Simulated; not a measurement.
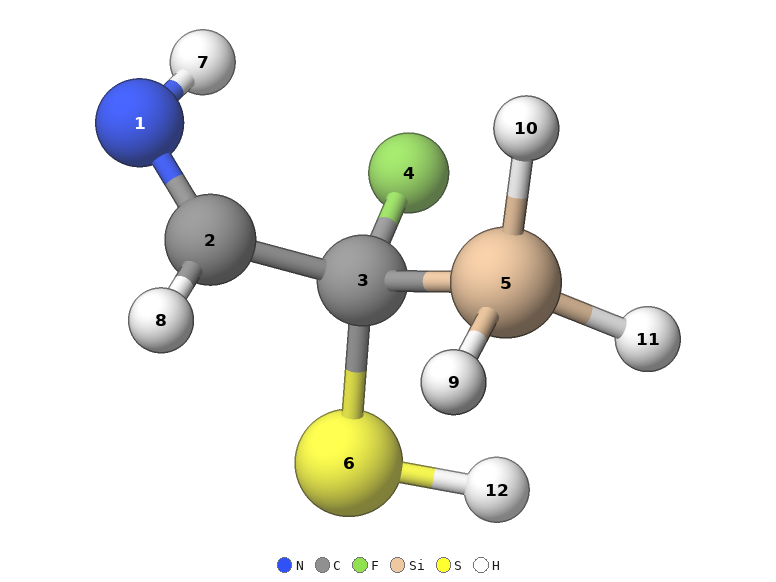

Numbered structure. The computed structure is the end point of a PBE-D4/def2-SVP optimisation. No frequency run is at hand to confirm it as a minimum.

> Describe the coordination of atom 2.

C2 has 3 neighbours (N1 at 1.28, C3 at 1.52, H8 at 1.11 Å); the arrangement is trigonal planar.

> Describe the coordination of atom 6.

S6 has 2 neighbours (C3 at 1.83, H12 at 1.36 Å); the arrangement is bent.

> What is the geometry at Si5?

Si5 has 4 neighbours (C3 at 1.93, H9 at 1.50, H10 at 1.50, H11 at 1.50 Å); the arrangement is tetrahedral.

> How are the neighbours of atom 3 arranged?

C3 has 4 neighbours (C2 at 1.52, F4 at 1.40, Si5 at 1.93, S6 at 1.83 Å); the arrangement is tetrahedral.

> What is the dihedral angle N1–C2–C3–S6?

125° in size, that is anticlinal.

Time and hardware: the calculation behind this (12 atoms in its input) took 34 s of wall time on 2 threads of AMD EPYC 7R13. The host was shared, and the program was a development build.
